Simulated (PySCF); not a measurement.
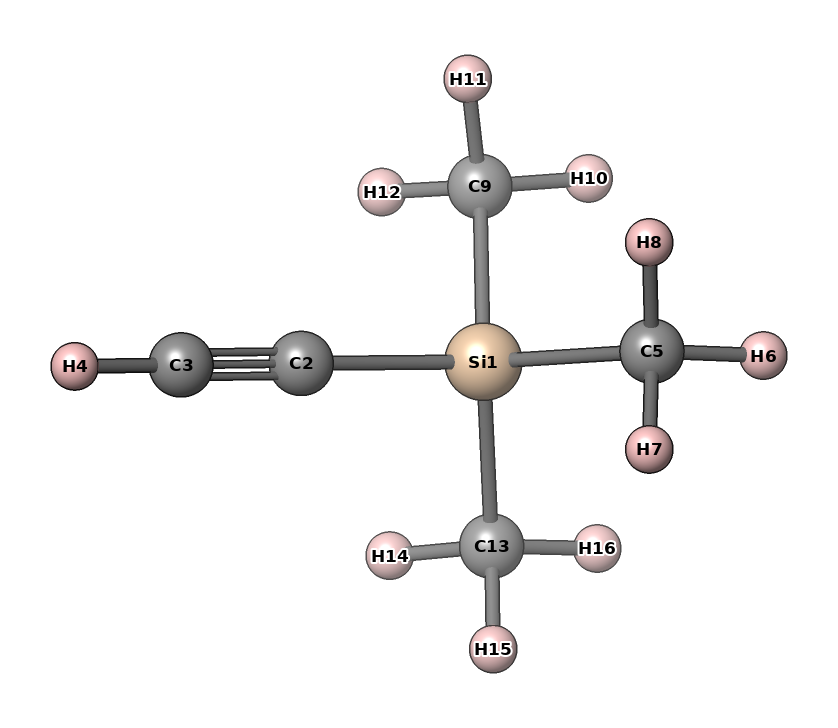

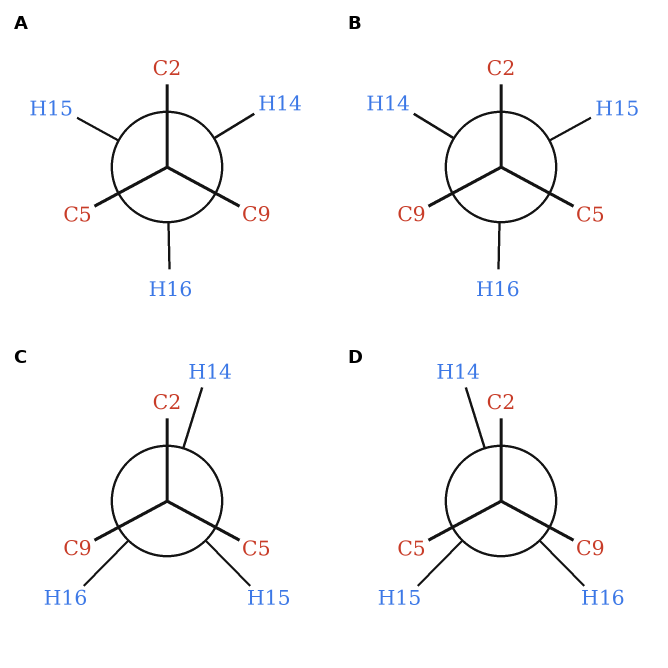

Depth is shown by fading: the farther an atom, the more it takes the colour of the background. Bonds that would overlap in a projection are set slightly apart. The computed structure is the end point of a PBE0-D3(BJ)/def2-SVP optimisation. No frequency run is at hand to confirm it as a minimum.

> Which Newman projection shows the view along Si1–C13, with Si1 in front?

A. The torsion angle C5–Si1–C13–H14 is 177°, antiperiplanar (anti).

Cost: the PBE0-D3(BJ)/def2-SVP geometry optimisation behind this needed 2.1 min of wall time on one thread of Intel Xeon at 2.5 GHz. Shared host.
